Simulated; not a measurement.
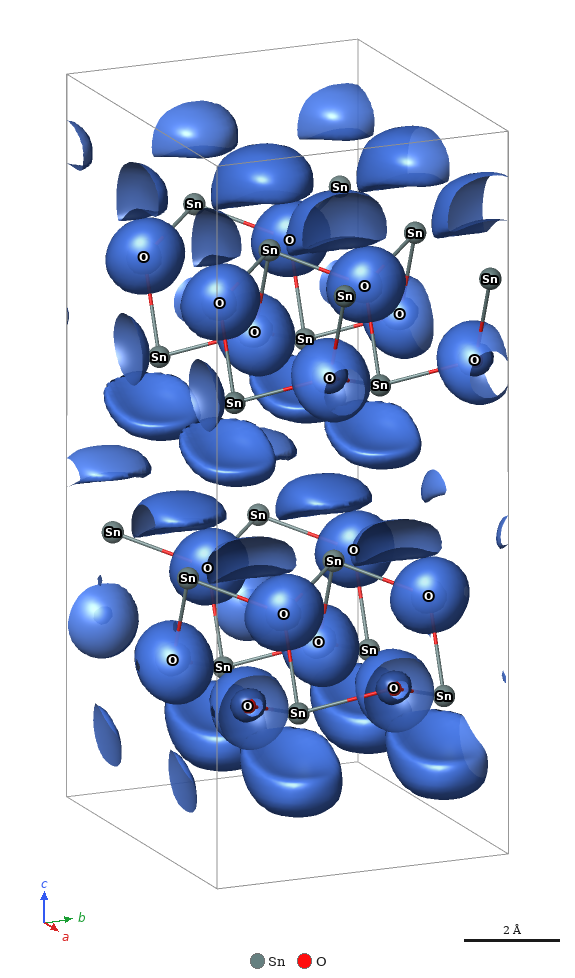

Figure 1: SnO (slab). Isosurface of the ELF at 0.7 (blue), seen slightly off an axis. Core shells and regions of very low density are left out. Sticks mark near contacts.

A point of a scan over the structure, not its minimum; PAW files of the earlier set (soft_1).

Level of theory: DFT PBE+D3(BJ), scalar-relativistic, plane waves, PAW.

Core electrons are frozen (PAW), and the valence fields are smoothed inside the atomic spheres.

Input

```
crystal:
  lattice:
    - [3.9397224397, 0.0, 0.0]
    - [0.0, 3.376290605, 0.0]
    - [0.0, 0.0, 22.826813296]
  atoms:
    - { symbol: Sn, position: [0.1289478484, 0.25, 0.3138154483] }
    - { symbol: Sn, position: [0.6289478484, 0.75, 0.1971365841] }
    - { symbol: O, position: [0.4310521516, 0.75, 0.2846288212] }
    - { symbol: O, position: [-0.0689478484, 0.25, 0.2263232112] }
    - { symbol: Sn, position: [0.0039478484, -0.125, 0.6144884577] }
    - { symbol: Sn, position: [0.5039478484, 0.375, 0.4978095935] }
    - { symbol: O, position: [0.3060521516, 0.375, 0.5853018306] }
    - { symbol: O, position: [-0.1939478484, -0.125, 0.5269962206] }
basis:
  ecutwfc: 420
kpoints:
  mp_grid: { grid: [7, 8, 1] }
hamiltonian:
  xc: pbe
  pseudopotentials: { kind: paw, paw: { folder: soft_1 } }
  dispersion: d3bj
scf:
  occupations: { method: gaussian, width: 0.05 }
output:
  forces: true
  eigenvalues: true
  write_density: true
  write_potential: true
  elf: true
  volumetric_format: npy
efield:
  axis: 3
  dipole_correction: true
  ramp_width: 0.04
```

Run with:

```sh
dft run input.yaml --threads 2 --pin off --max-ram 6144MiB --backend cpu --events-out ev --progress --plain --runs-dir out
```

Question: Identify the bonds, lone pairs and shells in this picture.

Answer: At this value the surface marks out four lobes on Sn, pointing away from the bonds (lone pairs) and four regions wrapped around O (the valence shell of each), counted in one cell of 8 atoms. Counts are for one cell; the picture repeats the cell along the surface. Profiles from the grid: Sn–O (2.14 Å): the ELF peaks at about 0.80 in the valence shell of O, 0.6 Å from its nucleus, and is about 0.25 at the midpoint; no shared electron pair shows on this line.

Timing: the PBE+D3(BJ) single point behind this (8 atoms in its input) needed 67 s of wall time on 2 threads of Arm Neoverse N1, with a peak memory of 0.64 GiB. The host was shared with other jobs. The program was a development build.
